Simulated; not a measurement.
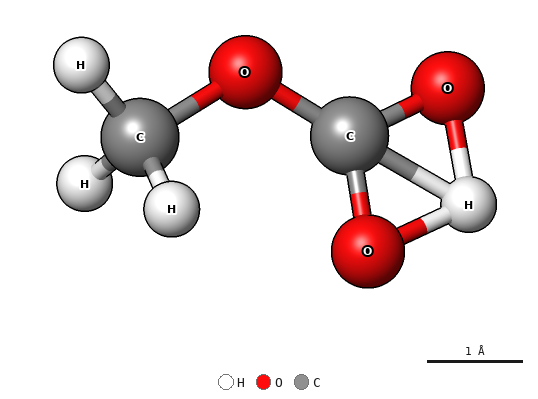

Starting structure of C2H4O3 (coarse preliminary run). Style: ball-and-stick. Shown from a free direction.

The reaction that was planned forms H1–O6 and breaks H1–O2 (atoms numbered from 1 in input order).

The calculation used RKS PBE0-D4/def2-SVP.

Input
```yaml
crystal:
  periodic: [false, false, false]
  atoms:
    - {symbol: H, position_ang: [-0.899259, -1.369906, -1.646559]}
    - {symbol: O, position_ang: [0.215211, -1.094044, -1.073784]}
    - {symbol: C, position_ang: [-0.714677, -0.375964, -0.588997]}
    - {symbol: O, position_ang: [-0.579323, 0.522027, 0.339624]}
    - {symbol: C, position_ang: [0.710947, 0.698956, 0.911944]}
    - {symbol: O, position_ang: [-1.822426, -0.639420, -1.138424]}
    - {symbol: H, position_ang: [1.495791, 0.536609, 0.161606]}
    - {symbol: H, position_ang: [0.848689, -0.005618, 1.745035]}
    - {symbol: H, position_ang: [0.744947, 1.727460, 1.289554]}
basis:
  gaussian: {orbitals: def2-SVP}
hamiltonian: {xc: pbe0, dispersion: d4}
saddle:
  f_tol: 0.04
  max_steps: 70
  order_check: false
  mode_guess:
    - [-1.5886, 0.3547, -0.0501]
    - [0.8686, 0.2150, 0.4464]
    - [0.0000, 0.0000, 0.0000]
    - [0.0000, 0.0000, 0.0000]
    - [0.0000, 0.0000, 0.0000]
    - [0.7200, -0.5697, -0.3963]
    - [0.0000, 0.0000, 0.0000]
    - [0.0000, 0.0000, 0.0000]
    - [0.0000, 0.0000, 0.0000]
```

Q: What does the optimiser find from here?

A: H8 moves most after the best rigid fit: 0.33 Å. By element the largest moves are H 0.33 Å, O 0.30 Å, C 0.05 Å. Near-neighbour distances that change, for instance: H1–O6 1.282 → 1.301 Å, H1–C3 1.463 → 1.471 Å. Among other motions, groups turn about O4–C5 by about 30°. The search converged after 15 steps with a largest force component of 0.011 eV/Å and a curvature of −22.91 eV/Å² along the mode that it followed. The run took roughly 2.7 core-minutes on a shared host.

The structure at the end:

```xyz
9

H    -0.9278   -1.4859   -1.5128
O     0.1383   -1.2666   -0.8355
C    -0.7157   -0.3523   -0.5996
O    -0.5367    0.6521    0.2063
C     0.7207    0.7259    0.8691
O    -1.7799   -0.5384   -1.2526
H     1.5356    0.8330    0.1393
H     0.8937   -0.1773    1.4710
H     0.6715    1.6095    1.5149
```

After the run, drawn alike:

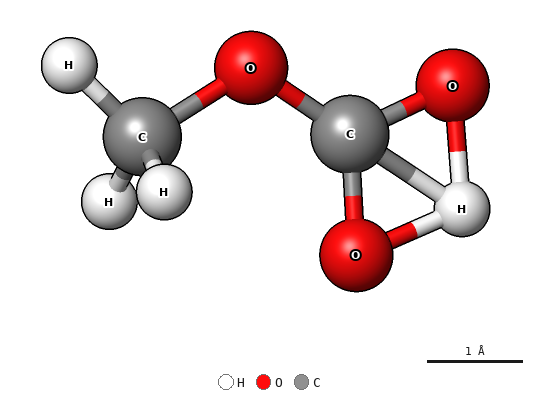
